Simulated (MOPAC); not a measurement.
**GaHBrCl (SMILES [Cl][GaH][Br]) at PM6-D3**

Aim: the adiabatic ionisation energy of GaHBrCl at PM6-D3, from 2 runs. 

The calculation is run with MOPAC 23.2.5.

1 further run of the same task is left out (set aside as unsound or not needed).

## Step 1: Starting point

GaHBrCl has 4 atoms, charge 0, and is taken as a singlet. As SMILES, `[Cl][GaH][Br]`. All atoms were displaced at random from a relaxed shape. The run starts from this shape.

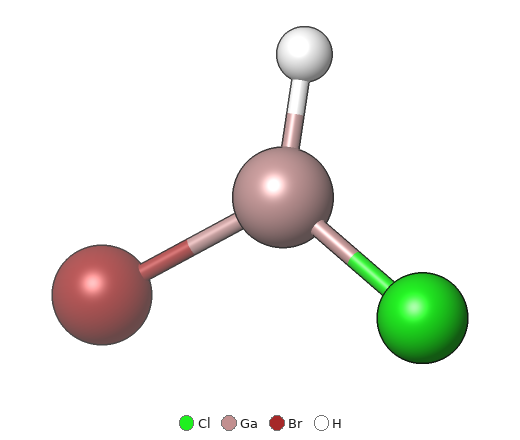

Viewed from a chosen angle; chlorine green, gallium pink, bromine red, hydrogen white.

## Step 2: A geometry optimisation at PM6-D3

Contents of calc.mop:

```
PM6-D3 CYCLES=300 MULLIK DISP GNORM=0.02 GRADIENTS THREADS=1 AUX(PRECISION=6)
PM6-D3 optimise

Cl    -1.964660    -0.094042    -0.512878
Ga     0.086949     0.168705    -0.050427
Br     1.117478    -1.619609     0.907977
H      0.809639     1.483894    -0.339306
```

Command:

```sh
$ mopac calc.mop
```

calc.out, cut to the lines that bear on the results:

```text
MOPAC v23.2.5
PM6-D3 CALCULATION RESULTS
[...]
 *  GNORM      - EXIT WHEN GRADIENT NORM DROPS BELOW 0.020
[...]
           Empirical Formula: H Cl Ga Br  =     4 atoms
      MOLECULAR POINT GROUP   :   Cs
[...]
 CYCLE:     1 TIME:   0.008 TIME LEFT:  2.00D  GRAD.:    28.856 HEAT: -56.98224
[...]
 CYCLE:    17 TIME:   0.000 TIME LEFT:  2.00D  GRAD.:     0.013 HEAT: -57.54368
[...]
     SCF FIELD WAS ACHIEVED
[...]
                              SUM =        -57.54368 KCAL/MOL = FINAL HEAT OF FORMATION
          TOTAL ENERGY            =       -558.27915 EV
          ELECTRONIC ENERGY       =      -1055.06457 EV
          CORE-CORE REPULSION     =        496.78542 EV
          COSMO AREA              =        114.38 SQUARE ANGSTROMS
          COSMO VOLUME            =        100.69 CUBIC ANGSTROMS
          GRADIENT NORM           =          0.01336          =       0.00668 PER ATOM
          IONIZATION POTENTIAL    =         11.116245 EV
          HOMO LUMO ENERGIES (EV) =        -11.116 -1.323
          NO. OF FILLED LEVELS    =          9
          MOLECULAR WEIGHT        =        186.0999         POINT GROUP:  Cs
[...]
                             CARTESIAN COORDINATES
   1   Cl       -1.953884321    -0.104502312    -0.506639945
   2   Ga        0.096916249     0.174690734    -0.048265839
   3   Br        1.104564597    -1.615063892     0.902311176
   4    H        0.777801186     1.455674828    -0.343832106
           Empirical Formula: H Cl Ga Br  =     4 atoms
      MOLECULAR POINT GROUP   :   Cs
[...]
              NET ATOMIC CHARGES AND DIPOLE CONTRIBUTIONS
  ATOM NO.   TYPE          CHARGE      No. of ELECS.   s-Pop       p-Pop       d-Pop
    1         Cl          -0.118086        7.1181     1.99329     5.12241     0.00239
    2         Ga           0.037665        2.9623     1.27319     1.68915
    3         Br          -0.097055        7.0971     1.97773     5.11593     0.00339
    4          H           0.177475        0.8225     0.82252
 DIPOLE           X         Y         Z       TOTAL
 POINT-CHG.     1.274     2.085    -0.435     2.482
 HYBRID        -0.272    -0.804     0.228     0.879
 SUM            1.002     1.281    -0.207     1.639
[...]
 * JOB ENDED NORMALLY *
[...]
```

Run time: 0.08 s. Hardware: 1 thread of AMD EPYC 9R14 (Zen 4), shared host.

Steps, from the record of the run:

| step | energy from the first frame kept (eV) | largest force (eV/Å) |
| --- | --- | --- |
| 0 | 0.0000 | 0.9128 |
| 1 | -0.0155 | 0.6061 |
| 2 | -0.0233 | 0.1274 |
| 3 | -0.0237 | 0.0461 |
| 4 | -0.0239 | 0.0363 |
| 5 | -0.0240 | 0.0406 |
| 6 | -0.0241 | 0.0351 |
| 7 | -0.0242 | 0.0268 |
| 8 | -0.0242 | 0.0217 |
| 9 | -0.0243 | 0.0220 |
| 10 | -0.0243 | 0.0105 |
| 11 | -0.0243 | 0.0064 |
| 12 | -0.0243 | 0.0029 |
| 13 | -0.0243 | 0.0022 |
| 14 | -0.0243 | 0.0027 |
| 15 | -0.0243 | 0.0018 |
| 16 | -0.0243 | 0.0003 |

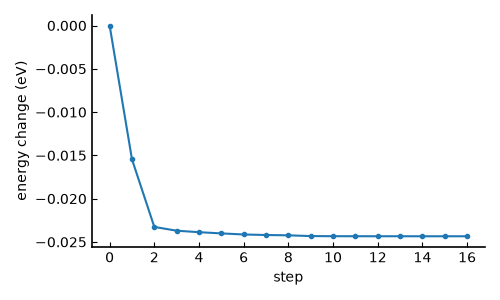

Energy along the run.

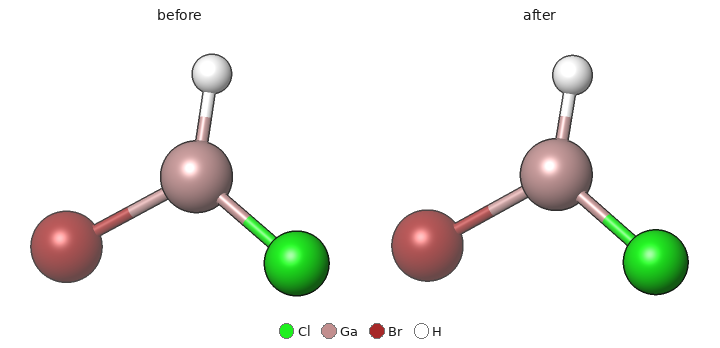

Before and after, at one scale.

After the run. Bond lengths: Cl1–Ga2 2.120 Å, Ga2–Br3 2.263 Å, Ga2–H4 1.481 Å. Angles: Cl1–Ga2–Br3 114.7°, Cl1–Ga2–H4 121.0°, Br3–Ga2–H4 124.3°.

## Step 3: The doublet cation: a geometry optimisation at PM6-D3

Contents of mol.mop:

```
PM6-D3 DOUBLET CYCLES=300 GNORM=0.05 DISP CHARGE=1 UHF AUX(PRECISION=6) T=10M THREADS=1
BrClGaH charge 1

Cl -1.953884 1 -0.104502 1 -0.506640 1
Ga 0.096916 1 0.174691 1 -0.048266 1
Br 1.104565 1 -1.615064 1 0.902311 1
H 0.777801 1 1.455675 1 -0.343832 1
```

Command:

```sh
$ mopac mol.mop
```

mol.out, cut to the lines that bear on the results:

```text
MOPAC v23.2.5
PM6-D3 CALCULATION RESULTS
[...]
 *  GNORM      - EXIT WHEN GRADIENT NORM DROPS BELOW 0.050
[...]
           Empirical Formula: H Cl Ga Br  =     4 atoms
      MOLECULAR POINT GROUP   :   Cs
[...]
 CYCLE:     1 TIME:   0.016 TIME LEFT: 10.00M  GRAD.:    61.354 HEAT:  186.8042
[...]
 CYCLE:    20 TIME:   0.000 TIME LEFT: 10.00M  GRAD.:     0.031 HEAT:  182.0710
[...]
     SCF FIELD WAS ACHIEVED
[...]
                              SUM =        182.07101 KCAL/MOL = FINAL HEAT OF FORMATION
          TOTAL ENERGY            =       -547.88846 EV
          ELECTRONIC ENERGY       =      -1040.80818 EV
          CORE-CORE REPULSION     =        492.91973 EV
          COSMO AREA              =        115.79 SQUARE ANGSTROMS
          COSMO VOLUME            =        102.31 CUBIC ANGSTROMS
          GRADIENT NORM           =          0.03090          =       0.01545 PER ATOM
          IONIZATION POTENTIAL    =         16.179044 EV
          ALPHA SOMO LUMO (EV)    =        -16.285 -6.726
          BETA  SOMO LUMO (EV)    =        -16.179 -9.495
          NO. OF ALPHA ELECTRONS  =          9
          NO. OF BETA  ELECTRONS  =          8
          MOLECULAR WEIGHT        =        186.0999         POINT GROUP:  Cs
[...]
                             CARTESIAN COORDINATES
   1   Cl       -1.934738462    -0.154065062    -0.484118008
   2   Ga        0.036005762     0.268643235    -0.101568195
   3   Br        1.118351277    -1.658398722     0.924638186
   4    H        1.048149918     1.353979808    -0.232838296
           Empirical Formula: H Cl Ga Br  =     4 atoms
      MOLECULAR POINT GROUP   :   Cs
[...]
              NET ATOMIC CHARGES AND DIPOLE CONTRIBUTIONS
  ATOM NO.   TYPE          CHARGE      No. of ELECS.   s-Pop       p-Pop       d-Pop
    1         Cl           0.148620        6.8514     1.99399     4.85442     0.00297
    2         Ga           0.142335        2.8577     1.31626     1.54141
    3         Br           0.459822        6.5402     1.97912     4.55738     0.00367
    4          H           0.249222        0.7508     0.75078
 DIPOLE           X         Y         Z       TOTAL
 POINT-CHG.     1.740     1.074     0.073     2.046
 HYBRID        -0.348    -0.888     0.239     0.983
 SUM            1.392     0.186     0.313     1.439
[...]
                    (S**2)  =    0.753836
[...]
 * JOB ENDED NORMALLY *
[...]
```

It took 0.12 s on 1 thread of AMD EPYC 9R14 (Zen 4), shared host.

Steps, from the record of the run:

```
step  energy from the first frame kept (eV)  largest force (eV/Å)
   0                                 0.0000                2.1844
   1                                -0.1225                0.7132
   2                                -0.1363                0.4861
   3                                -0.1508                0.3378
   4                                -0.1633                0.3625
   5                                -0.1780                0.3562
   6                                -0.1948                0.2458
   7                                -0.2004                0.1835
   8                                -0.2023                0.1001
   9                                -0.2033                0.0901
  10                                -0.2043                0.0831
  11                                -0.2045                0.0439
  12                                -0.2047                0.0355
  13                                -0.2048                0.0266
  14                                -0.2051                0.0281
  15                                -0.2052                0.0138
  16                                -0.2052                0.0106
  17                                -0.2052                0.0053
  18                                -0.2052                0.0019
  19                                -0.2053                0.0009
```

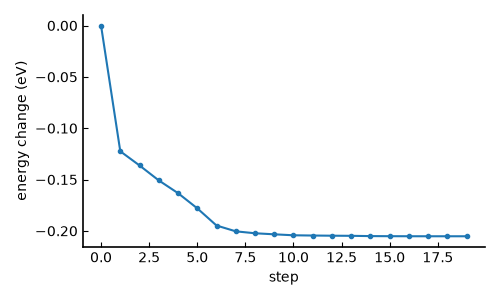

Energy along the run.

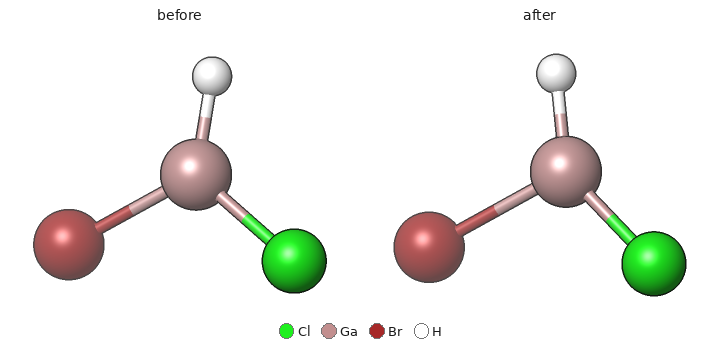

Before and after, at one scale.

After the run. Bond lengths: Cl1–Ga2 2.052 Å, Ga2–Br3 2.437 Å, Ga2–H4 1.490 Å. Angles: Cl1–Ga2–Br3 110.0°, Cl1–Ga2–H4 141.8°, Br3–Ga2–H4 108.1°.

## Step 4: Summary of results

Level: PM6-D3.

| quantity | value |
| --- | --- |
| run 1, PM6-D3: total energy at the end | -20.51638 Eh |
| run 1, PM6-D3: dipole moment | 1.64 D |
| run 1, PM6-D3: HOMO energy | -11.12 eV |
| run 1, PM6-D3: LUMO energy | -1.32 eV |
| run 1, PM6-D3: HOMO–LUMO gap | 9.79 eV |
| run 1, PM6-D3: dispersion energy | -3.10 kJ/mol |
| run 1, PM6-D3: heat of formation | -57.5 kcal/mol |
| doublet cation: total energy at the end | -20.13453 Eh |
| doublet cation: HOMO energy (over α and β) | -16.18 eV |
| doublet cation: LUMO energy (over α and β) | -9.49 eV |
| doublet cation: dispersion energy | -3.10 kJ/mol |
| doublet cation: heat of formation | 182.1 kcal/mol |
| doublet cation: ⟨S²⟩ | 0.754 |
| adiabatic ionisation energy (to the doublet cation, no zero-point term) | 10.391 eV |

**Reading.** The adiabatic ionisation energy (to the doublet cation, no zero-point term) is 10.39 eV (1003 kJ/mol). The optimisation (run 1, PM6-D3) took 16 steps and changed the energy by -0.024 eV. Mulliken charges (run 1, PM6-D3) run from -0.10 on Cl1 to +0.23 on H4. The optimisation (doublet cation) took 19 steps and changed the energy by -0.205 eV.
